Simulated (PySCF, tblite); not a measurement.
# PBr₃: changes of charge, electronic excitations

What do calculations give for the changes of charge, electronic excitations of PBr₃ (`BrP(Br)Br`)?

Computed with tblite 0.8.0 and PySCF 2.14.0 and routines of our own; the level stands in each step. Atoms count from 0.

### Step 1. The system as given

4 atoms, charge 0, multiplicity 1; geometry from: start built from the parent or by distance geometry.

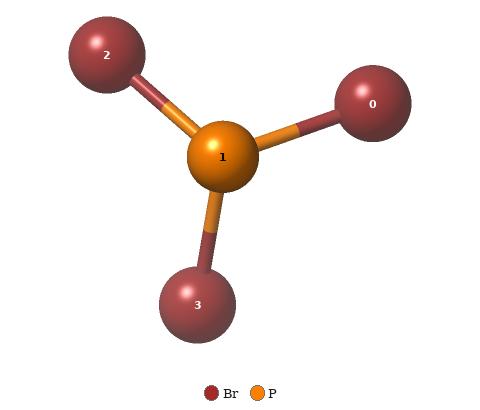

The starting geometry (bromine red, phosphorus orange).

### Step 2. Optimising the geometry with GFN2-xTB

Job settings and geometry (Å):

```
{"job": {"kind": "relax", "xc": "GFN2-xTB", "basis": "xTB"}, "charge": 0, "multiplicity": 1}
Br     2.148600    -0.183900    -0.200000
P     -0.000200     0.025400     0.554300
Br    -0.930700     1.916000    -0.191800
Br    -1.197200    -1.748000    -0.208300
```

Started as:

```sh
$ OMP_NUM_THREADS=1 python redox_run.py task.json out
```

This one command runs all jobs of the session in turn.

The program printed:

```text
step      E/eV     max force
  0    -403.96958    1.262
  1    -404.01254    1.092
  2    -404.23631    0.817
  3    -404.25276    0.685
  4    -404.28605    0.215
  5    -404.28774    0.084
  6    -404.28798    0.051
  7    -404.28816    0.028
  8    -404.28822    0.022
  9    -404.28826    0.027
 10    -404.28832    0.029
 11    -404.28839    0.021
 12    -404.28843    0.008
```

Along the way:

| step | energy from step 0 (eV) | largest force (eV/Å) |
| --- | --- | --- |
| 0 | 0.0000 | 1.2616 |
| 1 | -0.0430 | 1.0917 |
| 2 | -0.2667 | 0.8171 |
| 3 | -0.2832 | 0.6851 |
| 4 | -0.3165 | 0.2150 |
| 5 | -0.3182 | 0.0839 |
| 6 | -0.3184 | 0.0509 |
| 7 | -0.3186 | 0.0280 |
| 8 | -0.3186 | 0.0217 |
| 9 | -0.3187 | 0.0270 |
| 10 | -0.3187 | 0.0285 |
| 11 | -0.3188 | 0.0214 |
| 12 | -0.3188 | 0.0081 |

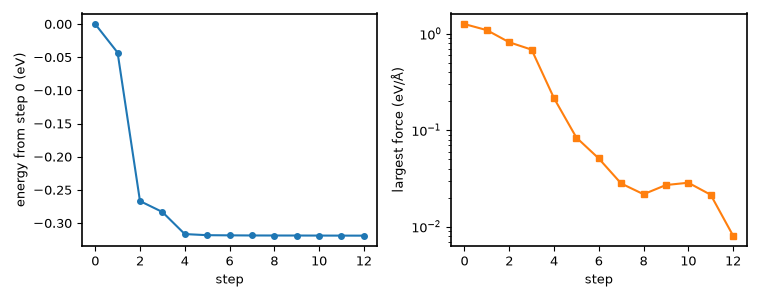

Energy and force, step by step.

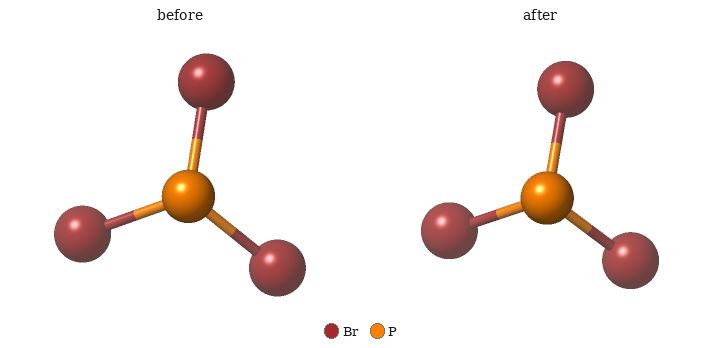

The geometry before (left) and after (right).

Close pairs (by a distance rule), those that changed most:

| bond | before (Å) | after (Å) | change (Å) |
| --- | --- | --- | --- |
| Br0–P1 | 2.287 | 2.224 | -0.063 |
| P1–Br3 | 2.271 | 2.224 | -0.047 |
| P1–Br2 | 2.235 | 2.223 | -0.012 |

The end geometry stands in the next job.

### Step 3. Harmonic vibrations with GFN2-xTB

Job settings and geometry (Å):

```
{"job": {"kind": "ir", "xc": "GFN2-xTB", "basis": "xTB"}, "charge": 0, "multiplicity": 1}
Br     1.979095    -0.151178    -0.264861
P      0.004883     0.001239     0.748072
Br    -0.848275     1.789142    -0.261022
Br    -1.115236    -1.629657    -0.267897
```

The program printed:

```text
mode    cm-1     km/mol
  1     106.7      5.56
  2     106.7      5.49
  3     151.6      6.73
  4     366.5      0.11
  5     367.1      0.15
  6     369.6      2.04
ZPE 8.781  H(298)-E 26.864  G(298)-E -77.028 kJ/mol  S 348.46 J/(mol K)
```

Which atoms move in the most intense modes:

| cm⁻¹ | km/mol | atoms |
| --- | --- | --- |
| 107 | 5.6 | Br2 36 %, Br3 32 %, Br0 27 % |
| 107 | 5.5 | Br0 36 %, Br3 32 %, Br2 28 % |
| 152 | 6.7 | Br2 30 %, Br0 30 %, Br3 30 %, P1 11 % |
| 366 | 0.1 | P1 79 %, Br0 11 %, Br3 10 % |
| 367 | 0.1 | P1 79 %, Br2 11 % |
| 370 | 2.0 | P1 77 %, Br2 11 % |

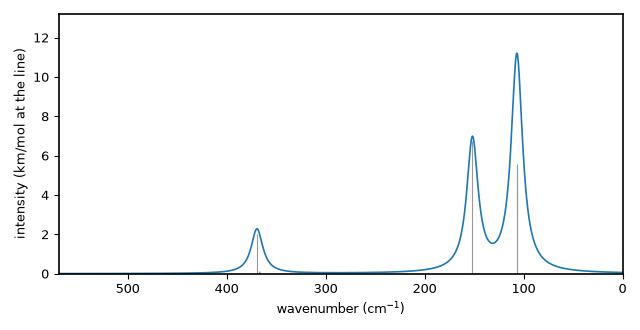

The infrared spectrum from these modes, unscaled. Lines are broadened to a width of 14 cm⁻¹ (Lorentzian).

### Step 4. Geometry optimisation at PBE0-D3(BJ)/ma-def2-SVP

Job settings and geometry (Å):

```
{"job": {"xc": "PBE0", "basis": "ma-def2-SVP", "d3": "d3bj", "grid": 1, "kind": "geom"}, "charge": 0, "multiplicity": 1}
Br     1.979095    -0.151178    -0.264861
P      0.004883     0.001239     0.748072
Br    -0.848275     1.789142    -0.261022
Br    -1.115236    -1.629657    -0.267897
```

The program printed:

```text
step   0  E = -8061.83715913  max force = 0.004121
step   1  E = -8061.83734410  max force = 0.001222
step   2  E = -8061.83735780  max force = 0.000552
step   3  E = -8061.83734817  max force = 0.000493
step   4  E = -8061.83736018  max force = 0.000065
optimisation converged
```

Run time: 41 s. Hardware: 1 thread of Intel Xeon Platinum 8375C at 2.90GHz, shared host; peak memory 0.6 GiB.

Relaxation path:

| step | energy from step 0 (eV) | largest force component (eV/Å) |
| --- | --- | --- |
| 0 | 0.0000 | 0.2119 |
| 1 | -0.0050 | 0.0628 |
| 2 | -0.0054 | 0.0284 |
| 3 | -0.0051 | 0.0254 |
| 4 | -0.0055 | 0.0033 |

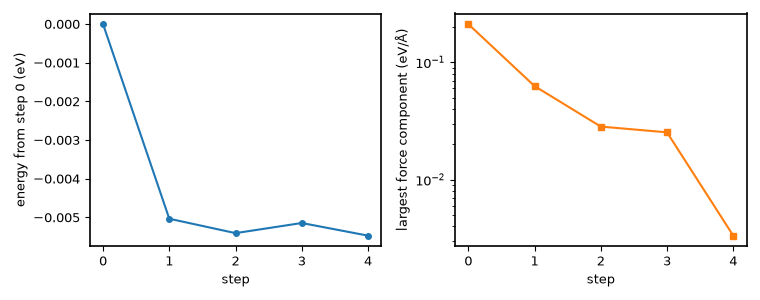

Energy and force, step by step.

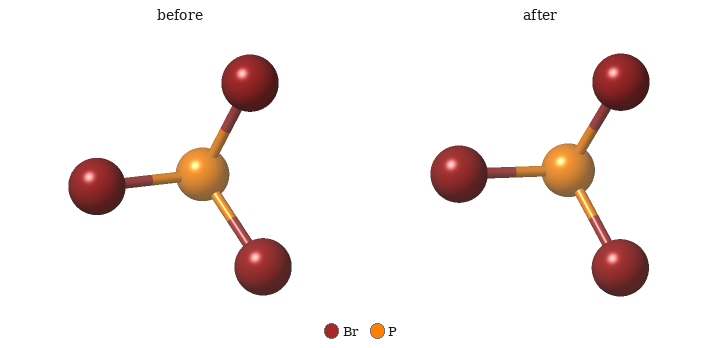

Before and after, at one scale.

Distances of close pairs at the start and the end, largest changes first:

| bond | before (Å) | after (Å) | change (Å) |
| --- | --- | --- | --- |
| Br0–P1 | 2.224 | 2.237 | +0.013 |
| P1–Br2 | 2.223 | 2.236 | +0.012 |
| P1–Br3 | 2.224 | 2.236 | +0.012 |

The final coordinates are the input of the step that follows.

| at the end point | value |
| --- | --- |
| point group (found at 0.08 Å tolerance) | C3v |
| rotational constants (GHz, main isotopes) | 1.012, 1.009, 0.535 |
| dipole moment (D) | 0.49 |

### Step 5. Harmonic vibrations (PBr₃): PBE0-D3(BJ)/ma-def2-SVP

Job settings and geometry (Å):

```
{"job": {"xc": "PBE0", "basis": "ma-def2-SVP", "d3": "d3bj", "grid": 2, "kind": "hessian"}, "charge": 0, "multiplicity": 1}
Br     2.012870    -0.005789    -0.180817
P     -0.025094     0.002007     0.740880
Br    -0.977249     1.734733    -0.302626
Br    -0.990939    -1.722377    -0.304226
```

The program printed:

```text
coarse grid: 28408 points
cycle   1  E = -8061.7897014257  dE = -2.811e+00  |g| = 3.943e-01  |ddm| = 2.584e+00
cycle   2  E = -8061.6997849151  dE =  8.992e-02  |g| = 6.579e-01  |ddm| = 1.521e+00
cycle   3  E = -8061.8367478748  dE = -1.370e-01  |g| = 7.224e-02  |ddm| = 9.992e-01
cycle   4  E = -8061.8373399096  dE = -5.920e-04  |g| = 1.079e-02  |ddm| = 7.294e-02
cycle   5  E = -8061.8373579899  dE = -1.808e-05  |g| = 2.729e-03  |ddm| = 1.738e-02
cycle   6  E = -8061.8373600891  dE = -2.099e-06  |g| = 4.249e-04  |ddm| = 5.933e-03
final grid: 51152 points
cycle   7  E = -8061.8372766305  dE = -6.347e-08  |g| = 3.646e-04  |ddm| = 2.215e-03
cycle   8  E = -8061.8372766336  dE = -3.127e-09  |g| = 3.834e-04  |ddm| = 1.513e-03
cycle   9  E = -8061.8372766723  dE = -3.874e-08  |g| = 5.220e-05  |ddm| = 7.105e-04
cycle  10  E = -8061.8372766731  dE = -7.349e-10  |g| = 1.398e-05  |ddm| = 8.681e-05
cycle  11  E = -8061.8372766731  dE = -7.276e-11  |g| = 2.711e-06  |ddm| = 3.436e-05
converged SCF energy = -8061.8372766731

mode    cm-1
  1     110.0
  2     110.3
  3     160.1
  4     393.9
  5     395.9
  6     396.1
ZPE 9.369  H(298)-E 27.157  G(298)-E -76.191 kJ/mol  S 346.63 J/(mol K)
```

It took 2.4 min on 1 thread of Intel Xeon Platinum 8375C at 2.90GHz, shared host; peak memory 2 GiB.

Zero-point energy 9.37 kJ/mol (xTB gave 8.78).

### Step 6. Single point (PBr3): wB97X-D3(BJ)/ma-def2-TZVP

Geometry: PBE0-D3(BJ)/ma-def2-SVP.

Job settings and geometry (Å):

```
{"job": {"kind": "sp", "xc": "wB97X", "basis": "ma-def2-TZVP", "d3": "d3bj", "grid": 2}, "charge": 0, "multiplicity": 1}
Br     2.012870    -0.005789    -0.180817
P     -0.025094     0.002007     0.740880
Br    -0.977249     1.734733    -0.302626
Br    -0.990939    -1.722377    -0.304226
```

The program printed:

```text
coarse grid: 28408 points
cycle   1  E = -8063.5713495731  dE = -2.784e+00  |g| = 6.528e-01  |ddm| = 2.132e+00
cycle   2  E = -8063.5734490608  dE = -2.099e-03  |g| = 6.081e-01  |ddm| = 1.054e+00
cycle   3  E = -8063.6632919634  dE = -8.984e-02  |g| = 1.012e-01  |ddm| = 5.466e-01
cycle   4  E = -8063.6648555628  dE = -1.564e-03  |g| = 1.960e-02  |ddm| = 7.594e-02
cycle   5  E = -8063.6650878482  dE = -2.323e-04  |g| = 4.852e-03  |ddm| = 4.228e-02
cycle   6  E = -8063.6651294407  dE = -4.159e-05  |g| = 1.850e-03  |ddm| = 2.322e-02
cycle   7  E = -8063.6651343041  dE = -4.863e-06  |g| = 6.056e-04  |ddm| = 8.684e-03
final grid: 51152 points
cycle   8  E = -8063.6650871314  dE = -3.154e-07  |g| = 3.829e-04  |ddm| = 1.744e-03
cycle   9  E = -8063.6650872068  dE = -7.545e-08  |g| = 3.350e-04  |ddm| = 8.979e-04
cycle  10  E = -8063.6650872445  dE = -3.772e-08  |g| = 8.923e-05  |ddm| = 3.725e-04
cycle  11  E = -8063.6650872577  dE = -1.320e-08  |g| = 5.364e-05  |ddm| = 4.235e-04
cycle  12  E = -8063.6650872601  dE = -2.376e-09  |g| = 7.054e-06  |ddm| = 2.213e-04
converged SCF energy = -8063.6650872601
```

Wall time 12 s (1 thread of Intel Xeon Platinum 8375C at 2.90GHz, shared host); peak memory 0.74 GiB.

### Step 7. Single point (PBr3+ (doublet)): wB97X-D3(BJ)/ma-def2-TZVP

Geometry: PBE0-D3(BJ)/ma-def2-SVP, that of another charge or spin state.

Job settings and geometry (Å):

```
{"job": {"kind": "sp", "xc": "wB97X", "basis": "ma-def2-TZVP", "d3": "d3bj", "grid": 2}, "charge": 1, "multiplicity": 2}
Br     2.012870    -0.005789    -0.180817
P     -0.025094     0.002007     0.740880
Br    -0.977249     1.734733    -0.302626
Br    -0.990939    -1.722377    -0.304226
```

The program printed:

```text
final grid: 51152 points
cycle   1  E = -8063.2834944205  dE = -1.439e-02  |g| = 1.515e-01  |ddm| = 3.571e-01
cycle   2  E = -8063.2823494449  dE =  1.145e-03  |g| = 1.588e-01  |ddm| = 2.663e-01
cycle   3  E = -8063.2961502354  dE = -1.380e-02  |g| = 2.051e-02  |ddm| = 1.370e-01
cycle   4  E = -8063.2963493627  dE = -1.991e-04  |g| = 6.669e-03  |ddm| = 1.593e-02
cycle   5  E = -8063.2964853048  dE = -1.359e-04  |g| = 2.380e-03  |ddm| = 2.015e-02
cycle   6  E = -8063.2965115280  dE = -2.622e-05  |g| = 7.573e-04  |ddm| = 1.065e-02
cycle   7  E = -8063.2965140457  dE = -2.518e-06  |g| = 3.540e-04  |ddm| = 2.953e-03
cycle   8  E = -8063.2965145600  dE = -5.143e-07  |g| = 1.647e-04  |ddm| = 1.297e-03
cycle   9  E = -8063.2965146952  dE = -1.352e-07  |g| = 6.122e-05  |ddm| = 8.352e-04
cycle  10  E = -8063.2965147097  dE = -1.445e-08  |g| = 3.042e-05  |ddm| = 2.561e-04
cycle  11  E = -8063.2965147124  dE = -2.690e-09  |g| = 1.590e-05  |ddm| = 1.229e-04
converged SCF energy = -8063.2965147124
```

It took 19 s on 1 thread of Intel Xeon Platinum 8375C at 2.90GHz, shared host; peak memory 0.78 GiB.

### Step 8. Geometry optimisation with GFN2-xTB

This step treats PBr3+ (doublet), labelled `Br[P+](Br)Br` (the label fixes atoms and charge, not where charge and spin sit).

Job settings and geometry (Å):

```
{"job": {"kind": "relax", "xc": "GFN2-xTB", "basis": "xTB"}, "charge": 1, "multiplicity": 2}
Br     2.029100    -0.011900    -0.186100
P     -0.035800     0.010700     0.717900
Br    -0.959800     1.727100    -0.299400
Br    -0.993400    -1.707800    -0.324800
```

The program printed:

```text
step      E/eV     max force
  0    -389.29245    0.629
  1    -389.30579    0.584
  2    -389.37372    0.461
  3    -389.37804    0.384
  4    -389.38800    0.037
  5    -389.38804    0.028
  6    -389.38810    0.004
```

Relaxation path:

| step | energy from step 0 (eV) | largest force (eV/Å) |
| --- | --- | --- |
| 0 | 0.0000 | 0.6285 |
| 1 | -0.0133 | 0.5841 |
| 2 | -0.0813 | 0.4612 |
| 3 | -0.0856 | 0.3840 |
| 4 | -0.0956 | 0.0370 |
| 5 | -0.0956 | 0.0277 |
| 6 | -0.0957 | 0.0042 |

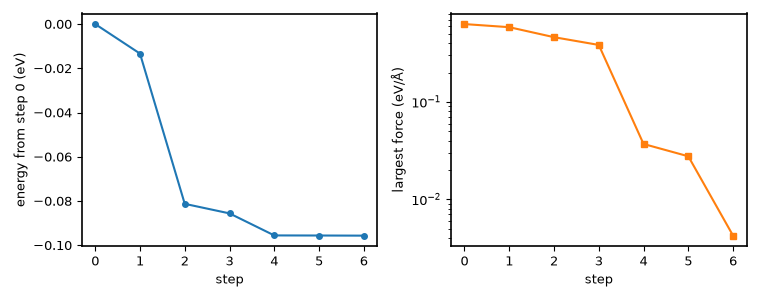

Energy and force, step by step.

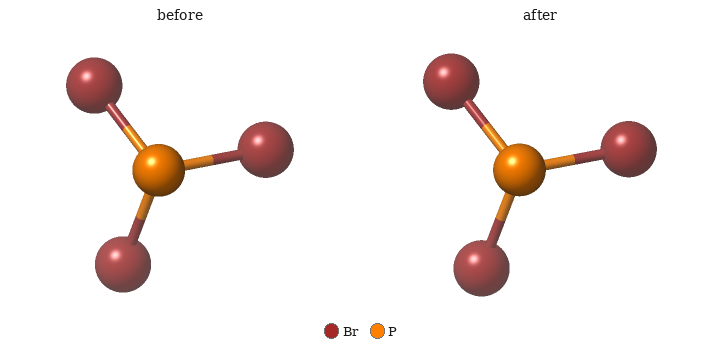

The geometry before (left) and after (right).

Distances of close pairs at the start and the end, largest changes first:

| bond | before (Å) | after (Å) | change (Å) |
| --- | --- | --- | --- |
| Br0–P1 | 2.254 | 2.225 | -0.029 |
| P1–Br2 | 2.199 | 2.225 | +0.026 |
| P1–Br3 | 2.227 | 2.225 | -0.002 |

The final coordinates are the input of the step that follows.

### Step 9. Vibrational analysis with GFN2-xTB

Job settings and geometry (Å):

```
{"job": {"kind": "ir", "xc": "GFN2-xTB", "basis": "xTB"}, "charge": 1, "multiplicity": 2}
Br     2.088752    -0.012705    -0.133817
P     -0.016457     0.001672     0.586024
Br    -1.001340     1.807314    -0.262619
Br    -1.030899    -1.778162    -0.282084
```

The program printed:

```text
mode    cm-1     km/mol
  1      95.5      6.00
  2      95.7      6.11
  3     140.9      5.02
  4     282.0      0.03
  5     342.2     14.88
  6     342.3     14.95
ZPE 7.767  H(298)-E 26.422  G(298)-E -80.678 kJ/mol  S 359.22 J/(mol K)
```

Which atoms move in the most intense modes:

| cm⁻¹ | km/mol | atoms |
| --- | --- | --- |
| 96 | 6.0 | Br0 36 %, Br2 31 %, Br3 28 % |
| 96 | 6.1 | Br3 36 %, Br2 33 %, Br0 27 % |
| 141 | 5.0 | Br3 26 %, Br2 26 %, Br0 26 %, P1 23 % |
| 342 | 14.9 | P1 81 % |
| 342 | 14.9 | P1 81 %, Br0 12 % |

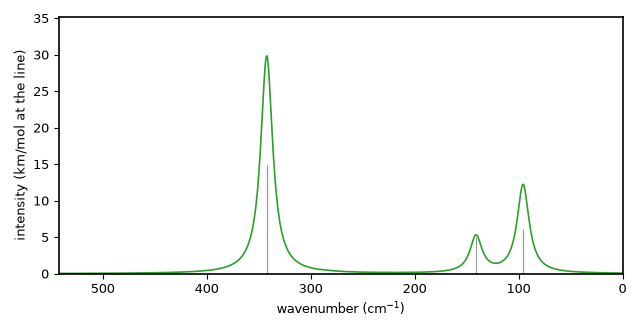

The infrared spectrum from these modes, unscaled. Lines are broadened to a width of 14 cm⁻¹ (Lorentzian).

### Step 10. Relaxing the molecule at PBE0-D3(BJ)/ma-def2-SVP

This step treats PBr₃+ (doublet), labelled `Br[P+](Br)Br` (the label fixes atoms and charge, not where charge and spin sit).

Job settings and geometry (Å):

```
{"job": {"xc": "PBE0", "basis": "ma-def2-SVP", "d3": "d3bj", "grid": 1, "kind": "geom"}, "charge": 1, "multiplicity": 2}
Br     2.088752    -0.012705    -0.133817
P     -0.016457     0.001672     0.586024
Br    -1.001340     1.807314    -0.262619
Br    -1.030899    -1.778162    -0.282084
```

The program printed:

```text
step   0  E = -8061.48228270  max force = 0.036054
step   1  E = -8061.48979974  max force = 0.006097
step   2  E = -8061.49013155  max force = 0.002540
step   3  E = -8061.49034851  max force = 0.000268
step   4  E = -8061.49035121  max force = 0.000082
optimisation converged
```

Wall time 67 s (1 thread of Intel Xeon Platinum 8375C at 2.90GHz, shared host); peak memory 0.66 GiB.

Step by step:

| step | energy from step 0 (eV) | largest force component (eV/Å) |
| --- | --- | --- |
| 0 | 0.0000 | 1.8540 |
| 1 | -0.2045 | 0.3135 |
| 2 | -0.2136 | 0.1306 |
| 3 | -0.2195 | 0.0138 |
| 4 | -0.2196 | 0.0042 |

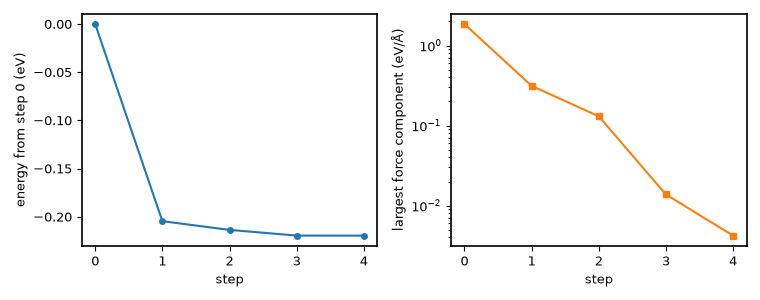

Energy and force, step by step.

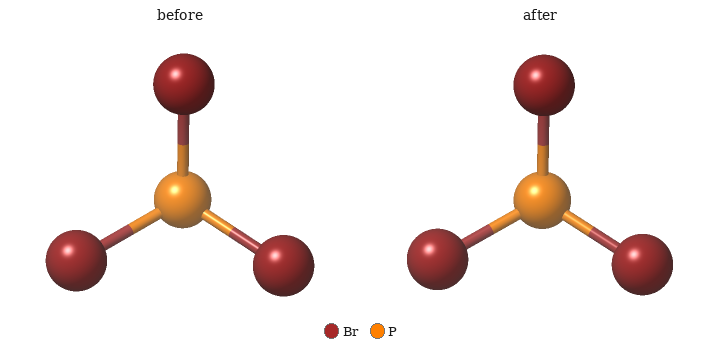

The geometry before (left) and after (right).

Close pairs (by a distance rule), those that changed most:

| bond | before (Å) | after (Å) | change (Å) |
| --- | --- | --- | --- |
| Br0–P1 | 2.225 | 2.139 | -0.086 |
| P1–Br3 | 2.225 | 2.140 | -0.085 |
| P1–Br2 | 2.225 | 2.140 | -0.085 |

The end geometry stands in the next job.

| at the end point | value |
| --- | --- |
| point group (found at 0.08 Å tolerance) | C3v |
| rotational constants (GHz, main isotopes) | 1.000, 0.997, 0.510 |
| ⟨S²⟩ | 0.755 |

### Step 11. Harmonic vibrations (PBr3+ (doublet), Br[P+](Br)Br): PBE0-D3(BJ)/ma-def2-SVP

Job settings and geometry (Å):

```
{"job": {"xc": "PBE0", "basis": "ma-def2-SVP", "d3": "d3bj", "grid": 2, "kind": "hessian"}, "charge": 1, "multiplicity": 2}
Br     2.059747    -0.009942    -0.082368
P     -0.012943     0.001627     0.446498
Br    -0.990333     1.786303    -0.216980
Br    -1.016310    -1.759894    -0.239547
```

The program printed:

```text
coarse grid: 28408 points
cycle   1  E = -8061.4012316607  dE = -2.185e+00  |g| = 3.747e-01  |ddm| = 1.996e+00
cycle   2  E = -8061.2427364943  dE =  1.585e-01  |g| = 6.383e-01  |ddm| = 1.331e+00
cycle   3  E = -8061.4875697871  dE = -2.448e-01  |g| = 9.557e-02  |ddm| = 8.419e-01
cycle   4  E = -8061.4902008364  dE = -2.631e-03  |g| = 1.565e-02  |ddm| = 1.195e-01
cycle   5  E = -8061.4903389235  dE = -1.381e-04  |g| = 2.622e-03  |ddm| = 3.120e-02
cycle   6  E = -8061.4903488927  dE = -9.969e-06  |g| = 1.269e-03  |ddm| = 1.115e-02
final grid: 51152 points
cycle   7  E = -8061.4903206803  dE = -8.236e-07  |g| = 1.423e-03  |ddm| = 5.807e-03
cycle   8  E = -8061.4903191475  dE =  1.533e-06  |g| = 2.220e-03  |ddm| = 5.264e-03
cycle   9  E = -8061.4903220979  dE = -2.950e-06  |g| = 2.794e-04  |ddm| = 3.129e-03
cycle  10  E = -8061.4903221635  dE = -6.565e-08  |g| = 8.913e-05  |ddm| = 6.209e-04
cycle  11  E = -8061.4903221819  dE = -1.835e-08  |g| = 2.338e-05  |ddm| = 5.766e-04
cycle  12  E = -8061.4903221822  dE = -3.347e-10  |g| = 8.188e-06  |ddm| = 5.605e-05
cycle  13  E = -8061.4903221823  dE = -3.638e-11  |g| = 3.988e-06  |ddm| = 2.092e-05
converged SCF energy = -8061.4903221823

mode    cm-1
  1     115.4
  2     115.6
  3     178.1
  4     340.9
  5     504.8
  6     505.4
ZPE 10.528  H(298)-E 27.845  G(298)-E -76.396 kJ/mol  S 349.63 J/(mol K)
```

Wall time 4.3 min (1 thread of Intel Xeon Platinum 8375C at 2.90GHz, shared host); peak memory 2.5 GiB.

Zero-point energy 10.53 kJ/mol (xTB gave 7.77).

(Part 1 of 2 ends here.)
